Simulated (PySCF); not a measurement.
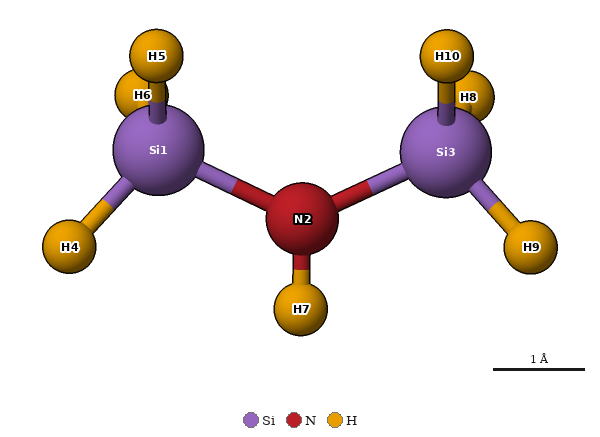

The input geometry (ball-and-stick view, seen at a tilt; atoms are numbered from 1 in the order of the input). Bond lengths as drawn: H–N 1.00 Å, H–Si 1.43 to 1.47 Å and N–Si 1.74 to 1.76 Å.

**Si2NH7: geometry relaxation**

- system: Si2NH7
- method: PBE0-D3(BJ)/def2-SVP geometry optimisation, gas phase (PySCF 2.14.0)

## The program's output
```
step   0  E = -637.42855023  max force = 0.031139
step   1  E = -637.43453491  max force = 0.006057
step   2  E = -637.43483873  max force = 0.001322
step   3  E = -637.43488810  max force = 0.000684
step   4  E = -637.43492346  max force = 0.001009
step   5  E = -637.43518955  max force = 0.004099
step   6  E = -637.43532390  max force = 0.003141
step   7  E = -637.43555026  max force = 0.000871
step   8  E = -637.43557816  max force = 0.000692
step   9  E = -637.43558762  max force = 0.000529
step  10  E = -637.43559064  max force = 0.000282
optimisation converged
```

## Trajectory as extended XYZ (Å, eV, eV/Å), 11 frames, from step=0 to step=10
```
10
Properties=species:S:1:pos:R:3:forces:R:3 step=0 energy=-17345.31434
Si    1.5170   -0.3084    0.3669   -1.0402   0.8047  -1.1052
N     0.0764   -0.0731   -0.6156    0.3354   0.0046   0.4433
Si   -1.5376    0.3609   -0.1177    1.6012   0.0399   0.2745
H     2.6288   -0.4964   -0.5826    0.3793  -0.1291  -0.0820
H     1.6719    0.9277    1.1417    0.2740   0.3394   0.4338
H     1.3588   -1.4318    1.2582    0.1377  -0.8550   0.7205
H     0.1511   -0.4637   -1.5378   -0.0210  -0.2101  -0.5136
H    -2.1087   -0.6802    0.7144   -0.6277  -0.5781   0.5419
H    -2.2872    0.5468   -1.3223   -0.8456   0.2061  -0.9677
H    -1.4200    1.5973    0.6737   -0.1933   0.3778   0.2546
10
Properties=species:S:1:pos:R:3:forces:R:3 step=1 energy=-17345.47719
Si    1.4028   -0.2712    0.3664    0.1044  -0.3115   0.0936
N    -0.0187   -0.1727   -0.6373   -0.0050   0.1288   0.0637
Si   -1.6304    0.2737   -0.1483   -0.2552  -0.0510  -0.1297
H     2.5921   -0.4719   -0.5169   -0.0301   0.0456  -0.0101
H     1.5819    0.9611    1.1931   -0.0837   0.0421  -0.0714
H     1.3529   -1.4304    1.3290    0.0139   0.1157  -0.0751
H     0.0651   -0.5812   -1.5648   -0.0016   0.0166   0.0742
H    -2.3183   -0.7667    0.6917    0.0593   0.0383  -0.0538
H    -2.4595    0.4853   -1.3842    0.1154  -0.0186   0.1208
H    -1.6072    1.5305    0.6607    0.0827  -0.0059  -0.0122
10
Properties=species:S:1:pos:R:3:forces:R:3 step=2 energy=-17345.48546
Si    1.4132   -0.2856    0.3708   -0.0113  -0.0283   0.0680
N    -0.0255   -0.1763   -0.6053    0.0143   0.0008  -0.0471
Si   -1.6451    0.2740   -0.1508   -0.0258   0.0212   0.0321
H     2.5846   -0.4636   -0.5387   -0.0116   0.0126  -0.0127
H     1.5737    0.9617    1.1770   -0.0080   0.0173  -0.0004
H     1.3944   -1.4341    1.3360    0.0095   0.0146  -0.0232
H     0.0592   -0.5811   -1.5326   -0.0031  -0.0365  -0.0191
H    -2.3496   -0.7631    0.6714   -0.0004   0.0006  -0.0164
H    -2.4381    0.4961   -1.3983    0.0254  -0.0033   0.0110
H    -1.6061    1.5286    0.6600    0.0111   0.0011   0.0079
10
Properties=species:S:1:pos:R:3:forces:R:3 step=3 energy=-17345.48680
Si    1.4055   -0.2868    0.3720    0.0109   0.0352  -0.0090
N    -0.0253   -0.1851   -0.6162    0.0023  -0.0127  -0.0121
Si   -1.6389    0.2730   -0.1483    0.0071   0.0248   0.0009
H     2.5808   -0.4541   -0.5338    0.0099   0.0025   0.0003
H     1.5463    0.9680    1.1712   -0.0011  -0.0025   0.0099
H     1.3920   -1.4310    1.3388    0.0034  -0.0142   0.0009
H     0.0585   -0.5941   -1.5422   -0.0085  -0.0282   0.0148
H    -2.3458   -0.7633    0.6706   -0.0115  -0.0072  -0.0012
H    -2.4321    0.5066   -1.3907   -0.0154   0.0088  -0.0142
H    -1.5801    1.5234    0.6682    0.0028  -0.0064   0.0096
10
Properties=species:S:1:pos:R:3:forces:R:3 step=4 energy=-17345.48777
Si    1.4048   -0.2864    0.3720    0.0031   0.0519  -0.0344
N    -0.0267   -0.1936   -0.6172   -0.0043  -0.0071   0.0084
Si   -1.6383    0.2736   -0.1485    0.0279   0.0187  -0.0088
H     2.5815   -0.4443   -0.5343    0.0086   0.0008   0.0061
H     1.5344    0.9710    1.1698   -0.0012  -0.0123   0.0083
H     1.4006   -1.4303    1.3385    0.0027  -0.0190   0.0055
H     0.0551   -0.6106   -1.5400   -0.0086  -0.0289   0.0204
H    -2.3542   -0.7605    0.6656   -0.0108  -0.0066  -0.0017
H    -2.4292    0.5181   -1.3904   -0.0165   0.0106  -0.0110
H    -1.5672    1.5196    0.6739   -0.0009  -0.0082   0.0073
10
Properties=species:S:1:pos:R:3:forces:R:3 step=5 energy=-17345.49501
Si    1.4006   -0.2761    0.3641   -0.0730   0.1457  -0.2108
N    -0.0522   -0.3138   -0.6058   -0.0481   0.0448   0.1718
Si   -1.6300    0.2848   -0.1530    0.1666  -0.0554  -0.0785
H     2.5764   -0.3015   -0.5605    0.0082  -0.0124   0.0477
H     1.3871    0.9966    1.1526    0.0150  -0.0775  -0.0033
H     1.5418   -1.4141    1.3232   -0.0038  -0.0504   0.0307
H    -0.0036   -0.8516   -1.4672   -0.0065  -0.0223   0.0511
H    -2.4852   -0.7042    0.5804    0.0120  -0.0076  -0.0075
H    -2.3628    0.6809   -1.3938   -0.0228   0.0356   0.0231
H    -1.4114    1.4556    0.7495   -0.0477  -0.0004  -0.0244
10
Properties=species:S:1:pos:R:3:forces:R:3 step=6 energy=-17345.49866
Si    1.4063   -0.2724    0.3601   -0.0723   0.1066  -0.1615
N    -0.0588   -0.3326   -0.5882   -0.0396   0.0420   0.1282
Si   -1.6323    0.2898   -0.1560    0.1394  -0.0558  -0.0567
H     2.5741   -0.2772   -0.5751    0.0034  -0.0071   0.0388
H     1.3821    0.9951    1.1546    0.0104  -0.0603  -0.0057
H     1.5780   -1.4137    1.3119   -0.0025  -0.0370   0.0217
H    -0.0193   -0.9003   -1.4310   -0.0058  -0.0158   0.0423
H    -2.5140   -0.6916    0.5562    0.0141  -0.0072  -0.0075
H    -2.3462    0.7093   -1.4010   -0.0108   0.0305   0.0249
H    -1.4091    1.4501    0.7580   -0.0362   0.0043  -0.0245
10
Properties=species:S:1:pos:R:3:forces:R:3 step=7 energy=-17345.50482
Si    1.4173   -0.2588    0.3404    0.0102  -0.0008  -0.0102
N    -0.0860   -0.4120   -0.5242   -0.0161  -0.0448   0.0194
Si   -1.6308    0.3070   -0.1668   -0.0015   0.0031  -0.0097
H     2.5512   -0.1729   -0.6311    0.0079   0.0103   0.0085
H     1.3389    0.9866    1.1578    0.0084   0.0074   0.0029
H     1.7127   -1.4053    1.2600   -0.0181  -0.0012  -0.0102
H    -0.0853   -1.0970   -1.2765   -0.0037   0.0019   0.0007
H    -2.6125   -0.6379    0.4583    0.0253  -0.0154  -0.0052
H    -2.2638    0.8246   -1.4200    0.0016   0.0176   0.0150
H    -1.3810    1.4225    0.7916   -0.0139   0.0220  -0.0111
10
Properties=species:S:1:pos:R:3:forces:R:3 step=8 energy=-17345.50558
Si    1.4195   -0.2575    0.3377    0.0238  -0.0293   0.0291
N    -0.0881   -0.4156   -0.5167    0.0086  -0.0170  -0.0161
Si   -1.6304    0.3106   -0.1689   -0.0356   0.0090   0.0055
H     2.5542   -0.1670   -0.6323    0.0000   0.0110  -0.0039
H     1.3462    0.9837    1.1612   -0.0037   0.0145  -0.0005
H     1.7138   -1.4098    1.2508   -0.0040   0.0065  -0.0086
H    -0.0921   -1.1112   -1.2590   -0.0047  -0.0005  -0.0029
H    -2.6078   -0.6410    0.4515    0.0027  -0.0027  -0.0005
H    -2.2622    0.8324   -1.4207    0.0050   0.0040   0.0005
H    -1.3924    1.4321    0.7859    0.0078   0.0045  -0.0026
10
Properties=species:S:1:pos:R:3:forces:R:3 step=9 energy=-17345.50584
Si    1.4204   -0.2561    0.3337    0.0115  -0.0089   0.0152
N    -0.0956   -0.4401   -0.5010    0.0028  -0.0272  -0.0004
Si   -1.6285    0.3153   -0.1724   -0.0165   0.0129   0.0038
H     2.5452   -0.1360   -0.6453    0.0005   0.0081  -0.0010
H     1.3285    0.9811    1.1620    0.0027   0.0060  -0.0026
H     1.7466   -1.4075    1.2362   -0.0057   0.0013  -0.0054
H    -0.1106   -1.1632   -1.2167   -0.0017   0.0067  -0.0046
H    -2.6308   -0.6250    0.4245    0.0034  -0.0026   0.0000
H    -2.2357    0.8638   -1.4252    0.0020   0.0014  -0.0026
H    -1.3788    1.4243    0.7938    0.0010   0.0024  -0.0024
10
Properties=species:S:1:pos:R:3:forces:R:3 step=10 energy=-17345.50592
Si    1.4207   -0.2567    0.3336   -0.0014   0.0009   0.0001
N    -0.0980   -0.4480   -0.4956   -0.0007  -0.0145   0.0106
Si   -1.6280    0.3173   -0.1739    0.0010   0.0058  -0.0019
H     2.5425   -0.1258   -0.6476    0.0006   0.0030   0.0009
H     1.3242    0.9793    1.1636    0.0019   0.0002  -0.0012
H     1.7546   -1.4089    1.2314   -0.0015  -0.0013  -0.0012
H    -0.1162   -1.1774   -1.2047    0.0006   0.0058  -0.0049
H    -2.6367   -0.6196    0.4171    0.0000   0.0005   0.0006
H    -2.2269    0.8720   -1.4280    0.0001  -0.0008  -0.0021
H    -1.3754    1.4244    0.7937   -0.0006   0.0003  -0.0009
```

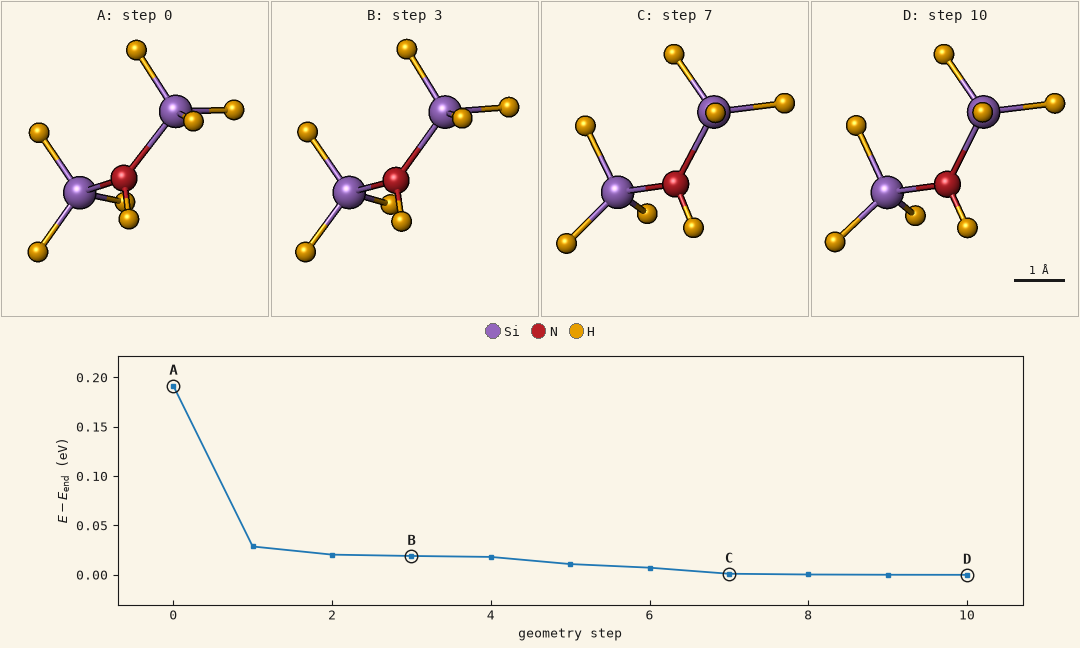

Frames of the relaxation (ball-and-stick view, seen at a tilt) above the curves, on which the letters mark them (steps are counted from 0).

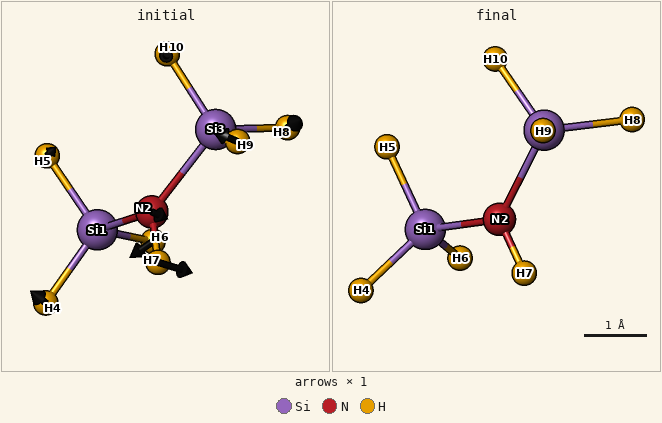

Before (left) and after (right) the relaxation, at one scale (ball-and-stick view, seen at a tilt). The black arrows give the displacements, at true length. H7 moves most after the best rigid fit: 0.74 Å. Largest moves by element: H 0.74 Å, N 0.35 Å, Si 0.08 Å. Distances before and after: Si3–H9 1.431 → 1.496 Å, Si1–H6 1.443 → 1.498 Å, Si3–H8 1.450 → 1.498 Å, Si1–H5 1.467 → 1.492 Å. Among the angles that change: H4–Si1–H6 112.4° → 107.0°, N2–Si1–H4 106.0° → 110.6°, H9–Si3–H10 112.7° → 109.7°. Over 10 geometry steps the energy falls by 0.192 eV. The largest force component goes from 1.6 to 0.015 eV/Å. (Atoms are counted from 1 in the order of the input.)

The run was set up as follows.

## Input
```
{"job": {"xc": "PBE0", "basis": "def2-SVP", "d3": "d3bj", "grid": 1, "shake": 0.01, "kind": "geom"}, "charge": 0, "multiplicity": 1}
Si     1.517010    -0.308420     0.366940
N      0.076420    -0.073100    -0.615620
Si    -1.537630     0.360850    -0.117680
H      2.628780    -0.496390    -0.582550
H      1.671890     0.927730     1.141720
H      1.358840    -1.431790     1.258190
H      0.151060    -0.463700    -1.537810
H     -2.108700    -0.680190     0.714380
H     -2.287230     0.546810    -1.322320
H     -1.420000     1.597260     0.673700
```

The first line tells a small driver script what to run in PySCF; the rest is the geometry in Å.

Command:
```bash
OMP_NUM_THREADS=1 python <driver script> task.json out
```

## Key numbers

```csv
quantity,value
outcome,converged
total energy,−637.435591 hartree
dipole moment,0.90 D
point group,C1
hardware,"1 CPU thread, shared host"
wall time,42 s
peak memory,0.37 GiB
```

Hardware used: one thread of AMD EPYC. The machine was shared with other jobs.
